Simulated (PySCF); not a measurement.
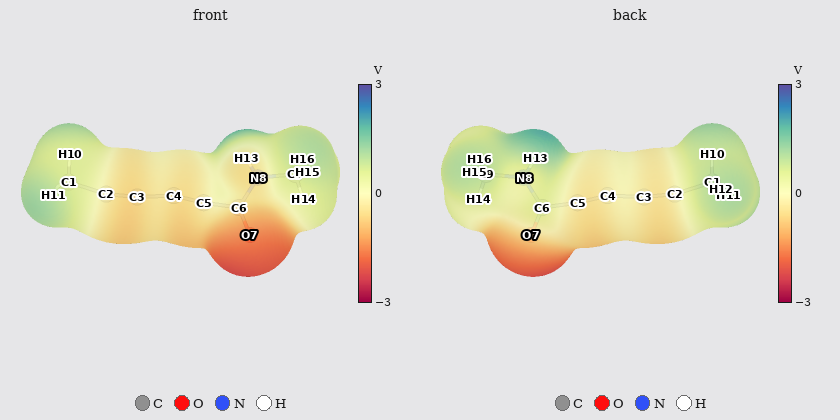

The picture shows: C7H7NO (SMILES CC#CC#CC(=O)NC). The molecular electrostatic potential painted on the density surface at 0.002 e/bohr³, seen from the front and from behind; the colour scale runs from red (negative) to blue (positive).

Geometry: GFN2-xTB, MD frame at 250 fs, 600 K.

Computed with PySCF 2.14.0, PBE0/pcSseg-1, SCF density, gas phase, non-relativistic.

| atom | x (Å) | y (Å) | z (Å) |
| --- | --- | --- | --- |
| C | 4.1021 | 0.6792 | -0.4250 |
| C | 2.6907 | 0.0791 | -0.2733 |
| C | 1.5514 | -0.1934 | 0.0641 |
| C | 0.1757 | -0.3133 | 0.4407 |
| C | -0.9956 | -0.6465 | 0.4101 |
| C | -2.4028 | -0.8680 | 0.2940 |
| O | -2.8771 | -1.8069 | -0.3666 |
| N | -3.1740 | 0.1828 | 0.7637 |
| C | -4.6467 | 0.2012 | 0.9173 |
| H | 4.0320 | 1.7293 | -0.0725 |
| H | 4.5750 | 0.4705 | -1.3884 |
| H | 4.6490 | 0.1518 | 0.4154 |
| H | -2.6762 | 0.8332 | 1.2456 |
| H | -5.0075 | -0.6493 | 0.2994 |
| H | -4.8855 | -0.0424 | 2.0127 |
| H | -5.1107 | 0.9903 | 0.3861 |

### Where is the surface potential most negative and most positive?

The most negative region (about −2.1 V, or −48 kcal/mol for a unit charge) lies over O7, the most positive (about +1.9 V, or +44 kcal/mol for a unit charge) over H13. O7 is a likely acceptor of a hydrogen bond.

### What dipole moment does the calculation give?

Its dipole moment is 4.63 D.

Run time: the PBE0/pcSseg-1 NMR shielding run behind this (16 atoms in its input) took 30 s of wall time on one thread of Arm Neoverse V1, with a peak memory of 0.82 GiB. The host was shared with other jobs.
